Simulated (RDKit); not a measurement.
Geometry relaxation, with input and output: C3H7NSi

System: C3H7NSi, SMILES C=C[SiH2]N=C.
Method: MMFF94 (RDKit 2026.09.1).

The geometry comes from this level: GFN2-xTB.

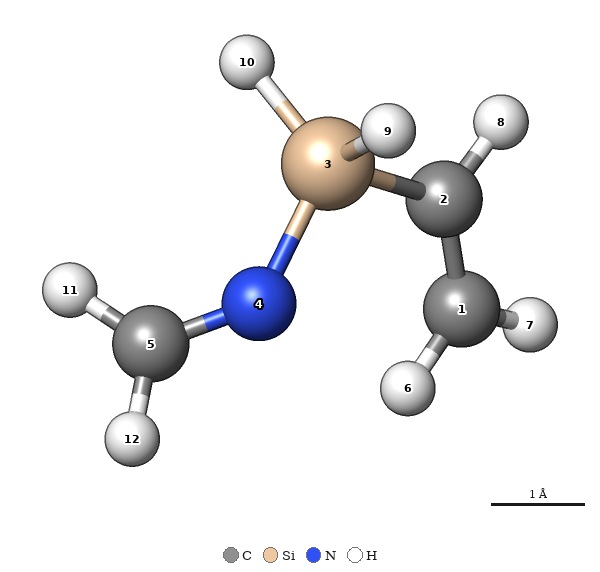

Figure 1. The input geometry (ball-and-stick view, seen at a tilt; atoms are numbered from 1 in the order of the input).

The input (job.py)
```python
# MMFF94 minimise with RDKit
import json
import numpy as np
from rdkit import Chem
from rdkit.Chem import AllChem

molecule = Chem.MolFromMolFile("mol.sdf", removeHs=False)
symbols = [a.GetSymbol() for a in molecule.GetAtoms()]
start = molecule.GetConformer().GetPositions().copy()

props = AllChem.MMFFGetMoleculeProperties(molecule, mmffVariant="MMFF94")
ff = AllChem.MMFFGetMoleculeForceField(molecule, props)
e0 = ff.CalcEnergy()
print(f"start   E = {e0:.5f} kcal/mol")
path, flag, n = [], 1, 0
while flag and n < 2000:
    flag = ff.Minimize(maxIts=20, forceTol=0.0001)
    n += 20
    path.append((n, ff.CalcEnergy(), molecule.GetConformer().GetPositions().tolist()))
    print(f"{n:5d}   E = {path[-1][1]:.5f} kcal/mol")
print("converged" if flag == 0 else "iteration limit reached")
final = molecule.GetConformer().GetPositions()
for a, p in zip(symbols, final):
    print(f"{a:<2} {p[0]:11.5f} {p[1]:11.5f} {p[2]:11.5f}")
print(f"energy gained {e0 - path[-1][1]:.4f} kcal/mol")
json.dump(dict(symbols=symbols, start=start.tolist(), start_energy=e0, energy=path[-1][1], final=final.tolist(), path=path, success=flag == 0), open("results.json", "w"))
```

File mol.sdf
```

     RDKit          3D

 12 11  0  0  0  0  0  0  0  0999 V2000
   -1.3539    0.8631    1.2655 C   0  0  0  0  0  0  0  0  0  0  0  0
   -0.2582    0.1865    1.5691 C   0  0  0  0  0  0  0  0  0  0  0  0
    1.0348   -0.4086    0.3379 Si  0  0  0  0  0  4  0  0  0  0  0  0
    0.5079    0.1839   -1.1933 N   0  0  0  0  0  0  0  0  0  0  0  0
    0.1911   -0.3488   -2.2735 C   0  0  0  0  0  0  0  0  0  0  0  0
   -1.5861    1.1244    0.2458 H   0  0  0  0  0  0  0  0  0  0  0  0
   -2.0640    1.1892    2.0115 H   0  0  0  0  0  0  0  0  0  0  0  0
   -0.0659   -0.0472    2.6103 H   0  0  0  0  0  0  0  0  0  0  0  0
    2.3183    0.2711    0.5223 H   0  0  0  0  0  0  0  0  0  0  0  0
    1.1953   -1.8657    0.4822 H   0  0  0  0  0  0  0  0  0  0  0  0
    0.1969   -1.4260   -2.4692 H   0  0  0  0  0  0  0  0  0  0  0  0
   -0.1164    0.2781   -3.1085 H   0  0  0  0  0  0  0  0  0  0  0  0
  2  1  2  0
  3  2  1  0
  4  3  1  0
  5  4  2  0
  6  1  1  0
  7  1  1  0
  8  2  1  0
  9  3  1  0
 10  3  1  0
 11  5  1  0
 12  5  1  0
M  END
$$$$
```

Command:
```bash
python job.py
```

The program's output
```
start   E = 10.34470 kcal/mol
   20   E = 0.49854 kcal/mol
   40   E = 0.21427 kcal/mol
   60   E = 0.18310 kcal/mol
   80   E = 0.11849 kcal/mol
  100   E = 0.05607 kcal/mol
  120   E = -0.00493 kcal/mol
  140   E = -0.05002 kcal/mol
  160   E = -0.07226 kcal/mol
  180   E = -0.07524 kcal/mol
  200   E = -0.07716 kcal/mol
  220   E = -0.07781 kcal/mol
  240   E = -0.07819 kcal/mol
  260   E = -0.07833 kcal/mol
  280   E = -0.07839 kcal/mol
  300   E = -0.07841 kcal/mol
  320   E = -0.07842 kcal/mol
  340   E = -0.07842 kcal/mol
  360   E = -0.07842 kcal/mol
  380   E = -0.07842 kcal/mol
  400   E = -0.07842 kcal/mol
  420   E = -0.07842 kcal/mol
  440   E = -0.07842 kcal/mol
converged
C     -1.28742     0.90455     1.21516
C     -0.31819    -0.01071     1.35345
Si     1.14589    -0.23113     0.27167
N      0.80268     0.39428    -1.31619
C      0.09590    -0.36066    -2.08222
H     -1.28347     1.63097     0.40517
H     -2.11297     0.95172     1.91911
H     -0.35719    -0.71298     2.17849
H      2.32052     0.47704     0.82631
H      1.44518    -1.67612     0.13740
H     -0.30151    -1.35641    -1.80949
H     -0.14963    -0.01054    -3.09877
energy gained 10.4231 kcal/mol
```

Trajectory as extended XYZ (Å, eV, eV/Å), 22 frames, from step=20 to step=440
```
12
Properties=species:S:1:pos:R:3 step=20 energy=0.02162
C    -1.4049    0.8354    1.3229
C    -0.2613    0.1679    1.5207
Si    0.9792   -0.3221    0.2632
N     0.5870    0.4505   -1.2472
C     0.2778   -0.3136   -2.2319
H    -1.6930    1.1759    0.3359
H    -2.0366    1.1221    2.1572
H    -0.0090   -0.1538    2.5177
H     2.3239    0.0908    0.7064
H     0.9681   -1.7920    0.0553
H     0.2532   -1.4164   -2.2080
H     0.0153    0.1552   -3.1921
12
Properties=species:S:1:pos:R:3 step=40 energy=0.00929
C    -1.3949    0.8495    1.3281
C    -0.2627    0.1597    1.5239
Si    0.9760   -0.3083    0.2587
N     0.6013    0.4587   -1.2565
C     0.2802   -0.3176   -2.2321
H    -1.6847    1.2186    0.3466
H    -2.0605    1.0746    2.1562
H    -0.0077   -0.1744    2.5243
H     2.3306    0.1057    0.6846
H     0.9643   -1.7772    0.0585
H     0.2140   -1.4203   -2.1816
H     0.0438    0.1310   -3.2106
12
Properties=species:S:1:pos:R:3 step=60 energy=0.00794
C    -1.3729    0.8689    1.2984
C    -0.2827    0.1147    1.4945
Si    1.0106   -0.2934    0.2621
N     0.6385    0.4591   -1.2597
C     0.2388   -0.3262   -2.1983
H    -1.5982    1.3149    0.3287
H    -2.0609    1.0623    2.1156
H    -0.0890   -0.3114    2.4752
H     2.3328    0.1926    0.7099
H     1.0716   -1.7615    0.0741
H     0.1262   -1.4231   -2.1184
H    -0.0150    0.1031   -3.1819
12
Properties=species:S:1:pos:R:3 step=80 energy=0.00514
C    -1.3632    0.8706    1.2881
C    -0.2827    0.1036    1.4822
Si    1.0314   -0.2802    0.2635
N     0.6605    0.4523   -1.2679
C     0.2174   -0.3314   -2.1899
H    -1.5566    1.3619    0.3354
H    -2.0781    1.0363    2.0894
H    -0.1206   -0.3579    2.4523
H     2.3374    0.2242    0.7368
H     1.1246   -1.7480    0.0738
H     0.0530   -1.4196   -2.0817
H    -0.0233    0.0883   -3.1820
12
Properties=species:S:1:pos:R:3 step=100 energy=0.00243
C    -1.3384    0.8777    1.2468
C    -0.2910    0.0600    1.4373
Si    1.0761   -0.2662    0.2712
N     0.7288    0.4358   -1.2794
C     0.1676   -0.3367   -2.1433
H    -1.4669    1.4420    0.3242
H    -2.0855    1.0084    2.0227
H    -0.2012   -0.4791    2.3740
H     2.3336    0.3170    0.7805
H     1.2538   -1.7337    0.0830
H    -0.1001   -1.3978   -1.9809
H    -0.0771    0.0727   -3.1360
12
Properties=species:S:1:pos:R:3 step=120 energy=-0.00021
C    -1.3303    0.8793    1.2400
C    -0.2925    0.0519    1.4301
Si    1.0923   -0.2590    0.2712
N     0.7378    0.4346   -1.2842
C     0.1545   -0.3364   -2.1350
H    -1.4402    1.4676    0.3315
H    -2.0995    0.9908    1.9975
H    -0.2188   -0.5100    2.3551
H     2.3474    0.3317    0.7873
H     1.2724   -1.7213    0.0962
H    -0.1348   -1.3893   -1.9545
H    -0.0885    0.0602   -3.1351
12
Properties=species:S:1:pos:R:3 step=140 energy=-0.00217
C    -1.3017    0.8858    1.2032
C    -0.3054    0.0056    1.3710
Si    1.1425   -0.2421    0.2729
N     0.8008    0.4095   -1.3036
C     0.1047   -0.3415   -2.0831
H    -1.3357    1.5666    0.3515
H    -2.1102    0.9572    1.9258
H    -0.3089   -0.6498    2.2391
H     2.3403    0.4317    0.8187
H     1.4003   -1.6950    0.1285
H    -0.2852   -1.3499   -1.8283
H    -0.1418    0.0219   -3.0955
12
Properties=species:S:1:pos:R:3 step=160 energy=-0.00313
C    -1.2985    0.8907    1.2072
C    -0.3064    0.0048    1.3709
Si    1.1418   -0.2395    0.2740
N     0.7994    0.4038   -1.3066
C     0.1026   -0.3465   -2.0863
H    -1.3263    1.5772    0.3633
H    -2.1126    0.9533    1.9230
H    -0.3148   -0.6573    2.2299
H     2.3365    0.4374    0.8229
H     1.4083   -1.6904    0.1292
H    -0.2891   -1.3491   -1.8283
H    -0.1411    0.0158   -3.0993
12
Properties=species:S:1:pos:R:3 step=180 energy=-0.00326
C    -1.2945    0.8965    1.2105
C    -0.3129   -0.0031    1.3624
Si    1.1429   -0.2359    0.2733
N     0.8004    0.4003   -1.3100
C     0.1008   -0.3527   -2.0845
H    -1.3088    1.6015    0.3817
H    -2.1110    0.9553    1.9240
H    -0.3347   -0.6829    2.2077
H     2.3294    0.4547    0.8222
H     1.4249   -1.6841    0.1323
H    -0.2918   -1.3534   -1.8207
H    -0.1449    0.0038   -3.0989
12
Properties=species:S:1:pos:R:3 step=200 energy=-0.00335
C    -1.2922    0.8992    1.2123
C    -0.3135   -0.0043    1.3611
Si    1.1436   -0.2347    0.2726
N     0.8000    0.3984   -1.3120
C     0.0989   -0.3553   -2.0846
H    -1.3018    1.6095    0.3880
H    -2.1130    0.9529    1.9215
H    -0.3396   -0.6896    2.2011
H     2.3274    0.4597    0.8243
H     1.4304   -1.6820    0.1337
H    -0.2946   -1.3546   -1.8189
H    -0.1457    0.0008   -3.0991
12
Properties=species:S:1:pos:R:3 step=220 energy=-0.00337
C    -1.2903    0.9011    1.2133
C    -0.3156   -0.0075    1.3576
Si    1.1447   -0.2333    0.2721
N     0.8014    0.3972   -1.3138
C     0.0980   -0.3572   -2.0834
H    -1.2948    1.6174    0.3941
H    -2.1122    0.9532    1.9214
H    -0.3468   -0.6994    2.1921
H     2.3246    0.4675    0.8253
H     1.4350   -1.6801    0.1350
H    -0.2968   -1.3548   -1.8147
H    -0.1476   -0.0042   -3.0989
12
Properties=species:S:1:pos:R:3 step=240 energy=-0.00339
C    -1.2893    0.9023    1.2139
C    -0.3161   -0.0081    1.3569
Si    1.1450   -0.2325    0.2720
N     0.8016    0.3961   -1.3147
C     0.0971   -0.3584   -2.0832
H    -1.2909    1.6218    0.3976
H    -2.1128    0.9520    1.9202
H    -0.3498   -0.7032    2.1883
H     2.3232    0.4700    0.8259
H     1.4383   -1.6785    0.1355
H    -0.2985   -1.3555   -1.8134
H    -0.1481   -0.0060   -3.0990
12
Properties=species:S:1:pos:R:3 step=260 energy=-0.00340
C    -1.2887    0.9030    1.2143
C    -0.3171   -0.0092    1.3554
Si    1.1454   -0.2321    0.2719
N     0.8021    0.3955   -1.3152
C     0.0967   -0.3592   -2.0827
H    -1.2882    1.6251    0.4005
H    -2.1127    0.9522    1.9199
H    -0.3525   -0.7070    2.1845
H     2.3223    0.4729    0.8258
H     1.4406   -1.6778    0.1363
H    -0.2995   -1.3557   -1.8118
H    -0.1486   -0.0078   -3.0988
12
Properties=species:S:1:pos:R:3 step=280 energy=-0.00340
C    -1.2880    0.9040    1.2148
C    -0.3176   -0.0099    1.3545
Si    1.1456   -0.2315    0.2718
N     0.8024    0.3947   -1.3157
C     0.0962   -0.3600   -2.0825
H    -1.2855    1.6285    0.4031
H    -2.1132    0.9518    1.9192
H    -0.3549   -0.7102    2.1813
H     2.3213    0.4749    0.8262
H     1.4436   -1.6767    0.1368
H    -0.3008   -1.3562   -1.8107
H    -0.1492   -0.0092   -3.0989
12
Properties=species:S:1:pos:R:3 step=300 energy=-0.00340
C    -1.2879    0.9040    1.2148
C    -0.3178   -0.0102    1.3541
Si    1.1457   -0.2315    0.2718
N     0.8025    0.3947   -1.3158
C     0.0962   -0.3601   -2.0824
H    -1.2852    1.6289    0.4035
H    -2.1129    0.9519    1.9194
H    -0.3556   -0.7109    2.1806
H     2.3212    0.4755    0.8261
H     1.4438   -1.6767    0.1370
H    -0.3008   -1.3562   -1.8103
H    -0.1493   -0.0095   -3.0988
12
Properties=species:S:1:pos:R:3 step=320 energy=-0.00340
C    -1.2876    0.9043    1.2150
C    -0.3180   -0.0104    1.3538
Si    1.1458   -0.2313    0.2717
N     0.8026    0.3944   -1.3160
C     0.0960   -0.3604   -2.0823
H    -1.2842    1.6300    0.4044
H    -2.1130    0.9517    1.9192
H    -0.3564   -0.7119    2.1795
H     2.3208    0.4763    0.8263
H     1.4445   -1.6764    0.1372
H    -0.3012   -1.3563   -1.8099
H    -0.1495   -0.0101   -3.0988
12
Properties=species:S:1:pos:R:3 step=340 energy=-0.00340
C    -1.2876    0.9044    1.2150
C    -0.3181   -0.0105    1.3537
Si    1.1458   -0.2313    0.2717
N     0.8026    0.3944   -1.3161
C     0.0960   -0.3605   -2.0823
H    -1.2840    1.6303    0.4046
H    -2.1130    0.9518    1.9192
H    -0.3567   -0.7123    2.1792
H     2.3207    0.4766    0.8262
H     1.4447   -1.6763    0.1373
H    -0.3013   -1.3563   -1.8097
H    -0.1495   -0.0102   -3.0988
12
Properties=species:S:1:pos:R:3 step=360 energy=-0.00340
C    -1.2875    0.9044    1.2151
C    -0.3181   -0.0106    1.3536
Si    1.1459   -0.2312    0.2717
N     0.8026    0.3944   -1.3161
C     0.0960   -0.3606   -2.0823
H    -1.2838    1.6306    0.4048
H    -2.1130    0.9517    1.9191
H    -0.3569   -0.7126    2.1789
H     2.3207    0.4767    0.8263
H     1.4449   -1.6762    0.1373
H    -0.3014   -1.3564   -1.8097
H    -0.1496   -0.0104   -3.0988
12
Properties=species:S:1:pos:R:3 step=380 energy=-0.00340
C    -1.2875    0.9045    1.2151
C    -0.3181   -0.0106    1.3535
Si    1.1459   -0.2312    0.2717
N     0.8027    0.3943   -1.3161
C     0.0959   -0.3606   -2.0822
H    -1.2837    1.6307    0.4050
H    -2.1130    0.9517    1.9191
H    -0.3570   -0.7127    2.1787
H     2.3206    0.4769    0.8263
H     1.4450   -1.6762    0.1374
H    -0.3014   -1.3564   -1.8096
H    -0.1496   -0.0104   -3.0988
12
Properties=species:S:1:pos:R:3 step=400 energy=-0.00340
C    -1.2874    0.9045    1.2151
C    -0.3182   -0.0107    1.3535
Si    1.1459   -0.2311    0.2717
N     0.8027    0.3943   -1.3162
C     0.0959   -0.3606   -2.0822
H    -1.2836    1.6308    0.4051
H    -2.1130    0.9517    1.9191
H    -0.3571   -0.7128    2.1786
H     2.3206    0.4769    0.8263
H     1.4451   -1.6762    0.1374
H    -0.3015   -1.3564   -1.8095
H    -0.1496   -0.0105   -3.0988
12
Properties=species:S:1:pos:R:3 step=420 energy=-0.00340
C    -1.2874    0.9045    1.2152
C    -0.3182   -0.0107    1.3535
Si    1.1459   -0.2311    0.2717
N     0.8027    0.3943   -1.3162
C     0.0959   -0.3607   -2.0822
H    -1.2835    1.6310    0.4052
H    -2.1130    0.9517    1.9191
H    -0.3572   -0.7130    2.1785
H     2.3205    0.4770    0.8263
H     1.4452   -1.6761    0.1374
H    -0.3015   -1.3564   -1.8095
H    -0.1496   -0.0105   -3.0988
12
Properties=species:S:1:pos:R:3 step=440 energy=-0.00340
C    -1.2874    0.9045    1.2152
C    -0.3182   -0.0107    1.3535
Si    1.1459   -0.2311    0.2717
N     0.8027    0.3943   -1.3162
C     0.0959   -0.3607   -2.0822
H    -1.2835    1.6310    0.4052
H    -2.1130    0.9517    1.9191
H    -0.3572   -0.7130    2.1785
H     2.3205    0.4770    0.8263
H     1.4452   -1.6761    0.1374
H    -0.3015   -1.3564   -1.8095
H    -0.1496   -0.0105   -3.0988
```

Results in brief

| quantity | value |
| --- | --- |
| outcome | converged |
| total energy | −0.000125 hartree |
| hardware | 1 thread of Arm Neoverse V1, 24 GiB of memory available, shared host |
| peak memory | 0.075 GiB |

The RDKit run behind this (12 atoms in its input) needed 0.22 s (wall time) on one thread of Arm Neoverse V1. The machine was shared with other jobs, which can slow a run.
